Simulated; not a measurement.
**Run report: Si$_{2}$O$_{3}$, geometry relaxation (part 1 of 3)**

System: Si$_{2}$O$_{3}$ (slab, 5 atoms in the cell).
Method: DFT PBE+D3(BJ), scalar-relativistic, plane waves, PAW, PAW set soft_1, spin-polarised.

The input holds or restrains some coordinates. Forces given for the steps count only the free coordinates. Figures and captions count atoms from 1; the log counts them from 0 in places.

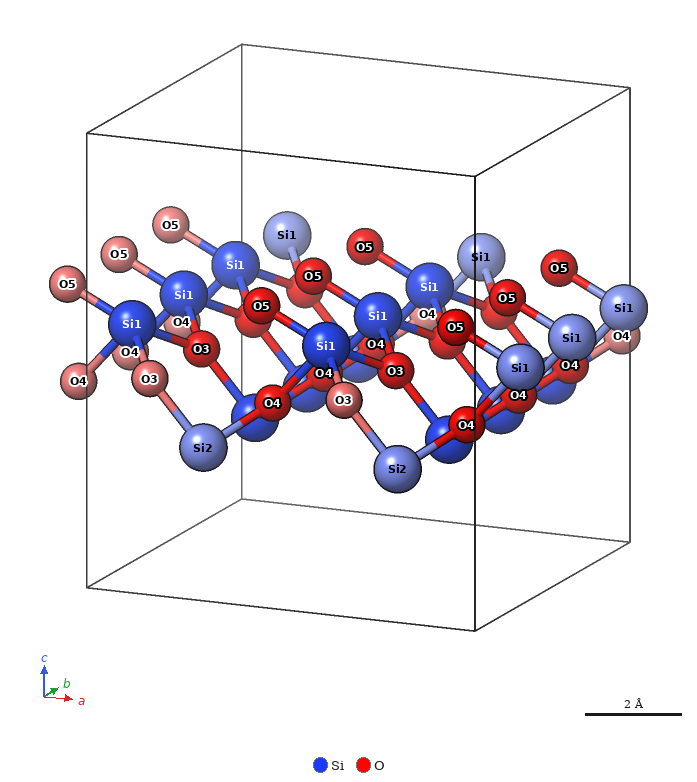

Figure 1. The input geometry (ball-and-stick view of the 2 × 3 repeat of the cell, with the vacuum cut short, seen slightly off an axis; neighbours outside the cell are drawn fainter; atoms are numbered from 1 in the order of the input). An atom can appear more than once, as a periodic image. Near neighbours in the periodic cell (some may lie outside the picture): Si has 4 O at 1.64 to 1.83 Å; Si has 3 O at 1.83 Å; O has 3 Si at 1.83 Å; O has 1 Si at 1.64 Å.

Summary

| quantity | value |
| --- | --- |
| outcome | converged under the restraints of the input |
| electrons treated | 26 |
| free energy | −2972.7619 eV |
| work function, top face | 6.98 eV |
| work function, bottom face | 4.74 eV |
| Fermi energy | −2.091 eV |
| gap on the k-point mesh | none (metallic) |
| net moment of the cell | 0.03 μB |
| integrated absolute moment | 0.06 μB |
| final volume | 208.86 Å³ |
| work function (upper face) | 6.98 eV |
| largest force (length of the vector) at the end, held atoms and coordinates included | 4.995 eV/Å |
| hardware | 1 thread of Intel Xeon @ 2.50GHz (Skylake/Cascade Lake), 32 GiB of memory available, shared host |
| wall time | 2.9 min |
| peak memory | 0.53 GiB |

Remarks

Warnings of the run: some starting moments were not kept; the exchange-correlation potential is rough where the density is thin.

The input
```yaml
crystal:
  lattice:
    - [4.4348254913, 0.0, 0.0]
    - [0.0, 2.6747396557, 0.0]
    - [0.0, 0.0, 17.607189051]
  atoms:
    - { symbol: Si, position: [0.1679831018, 0.25, 0.3468576973] }
    - { symbol: Si, position: [0.6679831018, 0.75, 0.2271799314] }
    - { symbol: O, position: [0.3920168982, 0.75, 0.3044830873] }
    - { symbol: O, position: [0.8920168982, 0.25, 0.2695545414] }
    - { symbol: O, position: [0.8346497685, 0.25, 0.3873261045], spin: 2.0 }
basis:
  ecutwfc: 420
kpoints:
  mp_grid: { grid: [6, 10, 1] }
hamiltonian:
  xc: pbe
  pseudopotentials: { kind: paw, paw: { folder: soft_1 } }
  dispersion: d3bj
scf:
  occupations: { method: gaussian, width: 0.05 }
output:
  forces: true
  eigenvalues: true
  populations: true
  write_density: true
  write_potential: true
  elf: true
  volumetric_format: npy
magnetization:
  spin_polarized: true
relax:
  adjacent_minimum: "off"
  f_tol: 0.025
  max_steps: 16
  constraints: [{ sites: [0, 1, 2, 3] }, { sites: [4], fix: xy }]
efield:
  axis: 3
  dipole_correction: true
  ramp_width: 0.04
```

Launch command:
```bash
dft run input.yaml --threads 1 --pin off --max-ram 3072MiB --backend cpu --events-out ev --progress --plain --runs-dir out
```

Log
```
Engine: dft, x86_64-unknown-linux-gnu
Pseudopotentials: kind: paw
Pseudopotential: Si, paw, valence charge 4, recommended cutoff 420 eV (normal), [file]
Pseudopotential: O, paw, valence charge 6, recommended cutoff 420 eV (normal), [file]
Functional definition: PBE
  parameter kappa = 0.804
  parameter beta = 0.06672455060314922
  exchange = pbe_x(kappa = kappa, mu = beta*pi^2/3)
  correlation = pbe_c(beta = beta)
Crystal: 5 atoms, lattice volume = 208.857 Å³
Basis set: ecut = 420 eV, 4149 PW (Γ), exchange–correlation on 60×36×240 points (8 copies of the dense FFT grid, shifted against one another)
Bands: 19, of which v1, the nominal top of the filled ones, is band 13 counted from 1 (12 counted from 0)
Symmetry: 2 space group operations
k-points: 24 of 60 (time reversal used)
Non-local potential: Si, projectors of the file, l = 0: 2, l = 1: 2, l = 2: 1
Non-local potential: O, projectors of the file, l = 0: 2, l = 1: 2, l = 2: 1
PAW form: soft (Blöchl's): semilocal exchange-correlation on the pseudo side does not see the compensation charge
PAW one-centre angular grid: Si, 110 points (default); XC on 64 Gauss nodes
PAW one-centre angular grid: O, 110 points (default); XC on 64 Gauss nodes
Initial density: superposition of atomic densities (neutral atoms: chi_scale 0, normalization atom)
Starting moments: Σ|m| = 2 μB on 1 of 5 sites
Initial wavefunctions: pseudopotential atomic-orbital guess
Functional: x = pbe(κ = 0.804, μ = 0.2195149727645171), c = pbe(β = 0.06672455060314922)
SCF iter   1: F=—  HF=-2976.094407 eV  |F-HF|=—  |Δ(HF+E_count)|=         —  Δρ=7.34e-2 (↑3.58e-2 ↓7.34e-2)  dr2=1.89e1  dr2_m=2.66e0  M=0.187 μB ∫|m|=0.428 μB  β_m=0.30  ethr=3.10e-3  p=0.000 e·Å  D=2.22e-7 V/Å  ΔV_dip=-0.00 eV  dr2_dipole=3.38e-1  V_vac-E_F(+/−)=6.52/6.52 eV  ⟨swp⟩=9.7  Hψ=6864  notcnv=0
efield: sawtooth ramp at fractional position 0.7873 (placed from the atoms, in the widest stretch of the axis that holds none; the zero of the levels goes with the place), width 0.0400; the density the first Hamiltonian is built on has a dipole p = 0.000 e·Å; the dipole correction subtracts the counter field D = 2.22e-7 V/Å, which shifts the + side's vacuum level by -0.00 eV against the − side's; the planar-averaged density in the ramp window peaks in size at 1.2e-6 e/Å³
preconditioner: auto → LDOS  [metal: Δε(μ)=0.038 eV  Ē_g=11.911 eV  σ=0.050 eV  W_gap=0.40  n_scr=24 (ndim 8)  ℏωp=11.6 eV  f_vac=0.637  D(μ)=1.32/eV (n_scr^D=4)]
spin=Collinear: LDOS preconditioning applied to the charge; magnetization (m = ρ↑ − ρ↓) channel mixes plain (no charge-response kernel on spin).
SCF iter   2: F=—  HF=-2973.376676 eV  |F-HF|=—  |Δ(HF+E_count)|=    2.72e0  Δρ=4.34e-2 (↑2.26e-2 ↓4.34e-2)  dr2=6.01e0  dr2_m=1.29e0  M=0.075 μB ∫|m|=0.400 μB  β_m=0.30  ethr=3.10e-3  p=-0.033 e·Å  D=-2.86e-2 V/Å  ΔV_dip=0.50 eV  dr2_dipole=8.04e-2  V_vac-E_F(+/−)=6.64/6.14 eV  ⟨swp⟩=3.2  Hψ=2389  notcnv=0  defer=78  κ⁻¹=1.0e0(r=1)
SCF iter   3: F=—  HF=-2972.381760 eV  |F-HF|=—  |Δ(HF+E_count)|=   9.95e-1  Δρ=2.19e-2 (↑2.19e-2 ↓1.31e-2)  dr2=7.03e-1  dr2_m=4.20e-1  M=0.200 μB ∫|m|=0.545 μB  β_m=0.30  ethr=3.10e-3  p=-0.083 e·Å  D=-7.22e-2 V/Å  ΔV_dip=1.27 eV  dr2_dipole=9.76e-3  V_vac-E_F(+/−)=6.32/5.05 eV  ⟨swp⟩=3.5  Hψ=2362  notcnv=0  defer=80  κ⁻¹=2.4e-2(r=2)
SCF iter   4: F=—  HF=-2972.400952 eV  |F-HF|=—  |Δ(HF+E_count)|=   1.92e-2  Δρ=1.47e-2 (↑1.47e-2 ↓1.47e-2)  dr2=2.63e-1  dr2_m=3.54e-1  M=0.066 μB ∫|m|=0.415 μB  β_m=0.30  ethr=2.70e-3  p=-0.090 e·Å  D=-7.78e-2 V/Å  ΔV_dip=1.37 eV  dr2_dipole=2.88e-4  V_vac-E_F(+/−)=6.46/5.10 eV  ⟨swp⟩=2.1  Hψ=1449  notcnv=0  defer=84  κ⁻¹=1.0e-2(r=3)
SCF iter   5: F=—  HF=-2972.438642 eV  |F-HF|=—  |Δ(HF+E_count)|=   3.77e-2  Δρ=1.18e-2 (↑9.94e-3 ↓1.18e-2)  dr2=4.68e-2  dr2_m=2.18e-1  M=0.031 μB ∫|m|=0.363 μB  β_m=0.30  ethr=1.01e-3  p=-0.111 e·Å  D=-9.60e-2 V/Å  ΔV_dip=1.69 eV  dr2_dipole=1.84e-3  V_vac-E_F(+/−)=6.50/4.81 eV  ⟨swp⟩=3.6  Hψ=1687  notcnv=0  defer=85  κ⁻¹=2.2e-4(r=4)
SCF iter   6: F=—  HF=-2972.481344 eV  |F-HF|=—  |Δ(HF+E_count)|=   4.27e-2  Δρ=9.25e-3 (↑8.15e-3 ↓9.25e-3)  dr2=1.25e-2  dr2_m=1.42e-1  M=0.005 μB ∫|m|=0.310 μB  β_m=0.30  ethr=1.80e-4  p=-0.107 e·Å  D=-9.26e-2 V/Å  ΔV_dip=1.63 eV  dr2_dipole=2.80e-4  V_vac-E_F(+/−)=6.51/4.88 eV  ⟨swp⟩=2.4  Hψ=1539  notcnv=0  defer=79  κ⁻¹=2.2e-4(r=5)
SCF iter   7: F=—  HF=-2972.510949 eV  |F-HF|=—  |Δ(HF+E_count)|=   2.96e-2  Δρ=6.90e-3 (↑6.63e-3 ↓6.90e-3)  dr2=9.06e-4  dr2_m=8.71e-2  M=0.000 μB ∫|m|=0.269 μB  β_m=0.30  ethr=4.80e-5  p=-0.104 e·Å  D=-9.05e-2 V/Å  ΔV_dip=1.59 eV  dr2_dipole=1.75e-7  V_vac-E_F(+/−)=6.51/4.92 eV  ⟨swp⟩=2.9  Hψ=1597  notcnv=0  defer=79  κ⁻¹=2.9e-5(r=6)
SCF iter   8: F=—  HF=-2972.528328 eV  |F-HF|=—  |Δ(HF+E_count)|=   1.74e-2  Δρ=5.45e-3 (↑5.15e-3 ↓5.45e-3)  dr2=3.88e-4  dr2_m=5.37e-2  M=0.000 μB ∫|m|=0.233 μB  β_m=0.30  ethr=3.48e-6  p=-0.104 e·Å  D=-9.04e-2 V/Å  ΔV_dip=1.59 eV  dr2_dipole=2.29e-6  V_vac-E_F(+/−)=6.54/4.95 eV  ⟨swp⟩=2.8  Hψ=1763  notcnv=0  defer=79
Mixer restart at iter 8: flushing history
spin-set hold released at iteration 8 (site moments contracting): the magnetisation degrees of freedom join the quasi-Newton model from the next iteration; the mixer history was flushed
SCF iter   9: F=—  HF=-2972.538374 eV  |F-HF|=—  |Δ(HF+E_count)|=   1.00e-2  Δρ=4.29e-3 (↑4.09e-3 ↓4.29e-3)  dr2=2.06e-4  dr2_m=3.36e-2  M=0.000 μB ∫|m|=0.203 μB  β_m=0.58  ethr=1.49e-6  p=-0.104 e·Å  D=-9.03e-2 V/Å  ΔV_dip=1.59 eV  dr2_dipole=5.07e-6  V_vac-E_F(+/−)=6.55/4.96 eV  ⟨swp⟩=2.8  Hψ=1484  notcnv=0  defer=79
density mixer auto → msr1: a metal under ldos (density of states about μ 0.62 of a free-electron gas's, 24 screened modes)
SCF iter  10: F=—  HF=-2972.555874 eV  |F-HF|=—  |Δ(HF+E_count)|=   1.75e-2  Δρ=8.72e-4 (↑7.78e-4 ↓8.72e-4)  dr2=4.00e-5  dr2_m=1.30e-3  M=0.000 μB ∫|m|=0.088 μB  β_m=0.82  ethr=7.94e-7  p=-0.105 e·Å  D=-9.12e-2 V/Å  ΔV_dip=1.61 eV  dr2_dipole=9.73e-12  V_vac-E_F(+/−)=6.62/5.01 eV  ⟨swp⟩=4.0  Hψ=2383  notcnv=0  defer=80
SCF iter  11: F=—  HF=-2972.557574 eV  |F-HF|=—  |Δ(HF+E_count)|=   1.70e-3  Δρ=3.92e-4 (↑3.92e-4 ↓2.38e-4)  dr2=1.29e-4  dr2_m=1.74e-4  M=0.000 μB ∫|m|=0.044 μB  β_m=0.91  ethr=6.01e-8  p=-0.105 e·Å  D=-9.09e-2 V/Å  ΔV_dip=1.60 eV  dr2_dipole=3.20e-7  V_vac-E_F(+/−)=6.63/5.03 eV  ⟨swp⟩=26.2  Hψ=13855  notcnv=0
SCF iter  12: F=—  HF=-2972.558016 eV  |F-HF|=—  |Δ(HF+E_count)|=   4.42e-4  Δρ=3.24e-4 (↑1.44e-4 ↓3.24e-4)  dr2=3.24e-4  dr2_m=5.34e-5  M=0.000 μB ∫|m|=0.023 μB  β_m=0.82  ethr=1.54e-7  p=-0.106 e·Å  D=-9.17e-2 V/Å  ΔV_dip=1.61 eV  dr2_dipole=6.10e-7  V_vac-E_F(+/−)=6.64/5.03 eV  ⟨swp⟩=3.3  Hψ=2375  notcnv=0  defer=25
SCF iter  13: F=—  HF=-2972.558113 eV  |F-HF|=—  |Δ(HF+E_count)|=   9.77e-5  Δρ=8.23e-5 (↑8.23e-5 ↓7.13e-5)  dr2=4.73e-6  dr2_m=1.03e-5  M=0.000 μB ∫|m|=0.007 μB  β_m=0.91  ethr=6.01e-8  p=-0.105 e·Å  D=-9.12e-2 V/Å  ΔV_dip=1.61 eV  dr2_dipole=1.34e-8  V_vac-E_F(+/−)=6.63/5.03 eV  ⟨swp⟩=16.9  Hψ=10381  notcnv=0
SCF iter  14: F=—  HF=-2972.558138 eV  |F-HF|=—  |Δ(HF+E_count)|=   2.47e-5  Δρ=3.46e-5 (↑3.46e-5 ↓3.00e-5)  dr2=5.51e-6  dr2_m=4.06e-7  M=0.000 μB ∫|m|=0.001 μB  β_m=0.75  ethr=1.82e-8  p=-0.105 e·Å  D=-9.13e-2 V/Å  ΔV_dip=1.61 eV  dr2_dipole=5.67e-8  V_vac-E_F(+/−)=6.64/5.03 eV  ⟨swp⟩=17.0  Hψ=9677  notcnv=0
SCF iter  15: F=—  HF=-2972.558138 eV  |F-HF|=—  |Δ(HF+E_count)|=   7.64e-8  Δρ=6.66e-6 (↑5.46e-6 ↓6.66e-6)  dr2=2.88e-8  dr2_m=6.24e-8  M=0.000 μB ∫|m|=0.000 μB  β_m=0.86  ethr=1.82e-8  p=-0.105 e·Å  D=-9.12e-2 V/Å  ΔV_dip=1.61 eV  dr2_dipole=7.08e-10  V_vac-E_F(+/−)=6.64/5.03 eV  ⟨swp⟩=16.2  Hψ=8883  notcnv=0
SCF iter  16: F=—  HF=-2972.558138 eV  |F-HF|=—  |Δ(HF+E_count)|=   2.05e-7  Δρ=2.62e-6 (↑2.62e-6 ↓1.94e-6)  dr2=2.26e-8  dr2_m=5.08e-9  M=0.000 μB ∫|m|=0.000 μB  β_m=0.81  ethr=1.11e-10  p=-0.105 e·Å  D=-9.13e-2 V/Å  ΔV_dip=1.61 eV  dr2_dipole=2.00e-11  V_vac-E_F(+/−)=6.64/5.03 eV  ⟨swp⟩=12.9  Hψ=7358  notcnv=0
SCF iter  17: F=-2972.558138 eV  HF=-2972.558138 eV  |F-HF|=1.97e-9  |Δ(HF+E_count)|=   1.44e-8  Δρ=7.73e-7 (↑6.54e-7 ↓7.73e-7)  dr2=2.61e-9  dr2_m=4.40e-10  M=0.000 μB ∫|m|=0.000 μB  ethr=8.69e-11  p=-0.105 e·Å  D=-9.13e-2 V/Å  ΔV_dip=1.61 eV  dr2_dipole=5.43e-12  V_vac-E_F(+/−)=6.64/5.03 eV  ⟨swp⟩=11.4  Hψ=6701  notcnv=0
WARN: the starting moments were not kept: the SCF closed with an absolute magnetisation of 2.3e-5 μB, where they sum to 2 μB in size (1 site). That is at most 0.1 of that sum. Measured as dr2_m measures the in/out step, that magnetisation stands 1.0e-10 eV from none, at or under the dr2_threshold of 1.6e-5 eV: it is no larger than a step whose dr2_m would equal this threshold. The system may hold no moment; this SCF shows only that its start led to no more than that. To try another start: raise the starting moments (crystal.atoms[].spin, magnetization.per_species, magnetization.initial_magnetization, or on a non-collinear deck that types none of these the spinor_matrix: blocks that start its atoms; where the total moment is fixed, keep their sum and leave initial_magnetization as it is; typed ones take the place of any that the run laid by itself, positive ones on a crystal's lanthanoids without a Hubbard term where scf.initial_density.shell_occupations: [] is typed) or, if the notice of its spin-set hold's release reads "site moments contracting" or "site moments show no strong build", lengthen the hold (scf.mixing.spin_hold: { on: { confirm: 4 } }). Each may lead to a state that holds a moment. A second SCF, from the converged charge density, with the starting moments and any scf.initial_density.shell_occupations laid on it anew, would have followed, and was not run: the deck does not ask for one (magnetization.retry_lost_moments is false, the default). To let it run, set magnetization.retry_lost_moments: true and run the deck again, where that key's refused combinations let it; where memory then withholds it, that run's warning says so.
SCF 1 converged in 17 iterations: F = -2972.558138 eV  dr2 = 2.61e-9
  greatest PAW one-centre occupation: 0.881 electrons in one spin orbital (limit 2), on the O atom at site 4 (counted from 0), in its partial waves of l = 0
relax step   1: F+E_penalty+E_count = -2972.55813806 eV  Δ(F+E_penalty+E_count) = +0.000e0 eV  max|allowed force component| = 2.549e0 eV/Å  Δτ_max = 0.0000 Å  (17 SCF iters, dr2 threshold 1.56e-5 eV, accepted)
Initial density: handed on by an earlier stage of this run
Starting moments: Σ|m| = 2 μB on 1 of 5 sites; this step starts from the density that it was given
Initial wavefunctions: those handed on with the density
iter 1 solved again at ethr=2.21e-4 eV; its pass at ethr=3.10e-3 eV (dr2=5.76e-2 eV) is discarded
```
